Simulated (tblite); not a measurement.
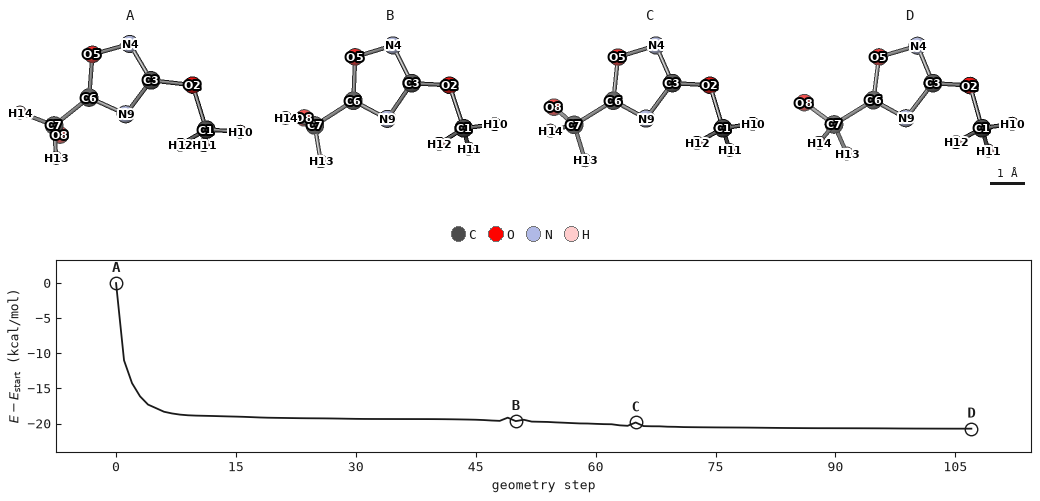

Frames of a relaxation of C4H5N2O3 (multiplicity 2), marked on the history of the run. The picture is a ball-and-stick view, seen at a tilt.

These are results of GFN2-xTB geometry optimisation, gas phase (tblite 0.8.0), not measurements. 

**Describe the path.**

The largest move after the best rigid fit is that of O8, 1.61 Å. Largest moves by element: O 1.61 Å, H 1.28 Å, N 0.41 Å, C 0.19 Å. Among the contacts that change: O2–C3 1.425 → 1.310 Å, C7–O8 1.389 → 1.300 Å, C6–N9 1.347 → 1.307 Å, N4–O5 1.314 → 1.353 Å. Among the angles between lasting bonds that change: O5–C6–C7 130.9° → 122.6°, H13–C7–H14 106.3° → 98.9°, N4–C3–N9 106.0° → 112.8°. Among other motions, torsion angles change about C6–C7 by about 85°. Over 107 geometry steps the energy falls by 20.7 kcal/mol. Cost: 0.69 s on 1 thread of Arm Neoverse V1, with other jobs on the host. From step 0 to 50: O8 moves most (0.71 Å), energy −19.7 kcal/mol. From step 50 to 65: O8 moves most (0.49 Å), energy −0.20 kcal/mol. From step 65 to 107: O8 moves most (0.47 Å), energy −0.88 kcal/mol.

```json
{"step": "0", "E − E(0), kcal/mol": "0.00"}
{"step": "1", "E − E(0), kcal/mol": "-11.00"}
{"step": "2", "E − E(0), kcal/mol": "-14.25"}
{"step": "3", "E − E(0), kcal/mol": "-16.12"}
{"step": "4", "E − E(0), kcal/mol": "-17.30"}
{"step": "5", "E − E(0), kcal/mol": "-17.80"}
{"step": "6", "E − E(0), kcal/mol": "-18.32"}
{"step": "7", "E − E(0), kcal/mol": "-18.56"}
{"step": "8", "E − E(0), kcal/mol": "-18.73"}
{"step": "9", "E − E(0), kcal/mol": "-18.82"}
{"step": "10", "E − E(0), kcal/mol": "-18.87"}
{"step": "15", "E − E(0), kcal/mol": "-19.01"}
{"step": "20", "E − E(0), kcal/mol": "-19.18"}
{"step": "25", "E − E(0), kcal/mol": "-19.25"}
{"step": "30", "E − E(0), kcal/mol": "-19.33"}
{"step": "36", "E − E(0), kcal/mol": "-19.36"}
{"step": "41", "E − E(0), kcal/mol": "-19.38"}
{"step": "46", "E − E(0), kcal/mol": "-19.50"}
{"step": "51", "E − E(0), kcal/mol": "-19.46"}
{"step": "56", "E − E(0), kcal/mol": "-19.88"}
{"step": "61", "E − E(0), kcal/mol": "-20.08"}
{"step": "66", "E − E(0), kcal/mol": "-20.36"}
{"step": "71", "E − E(0), kcal/mol": "-20.50"}
{"step": "76", "E − E(0), kcal/mol": "-20.55"}
{"step": "81", "E − E(0), kcal/mol": "-20.60"}
{"step": "87", "E − E(0), kcal/mol": "-20.65"}
{"step": "92", "E − E(0), kcal/mol": "-20.67"}
{"step": "97", "E − E(0), kcal/mol": "-20.69"}
{"step": "102", "E − E(0), kcal/mol": "-20.72"}
{"step": "107", "E − E(0), kcal/mol": "-20.73"}
```
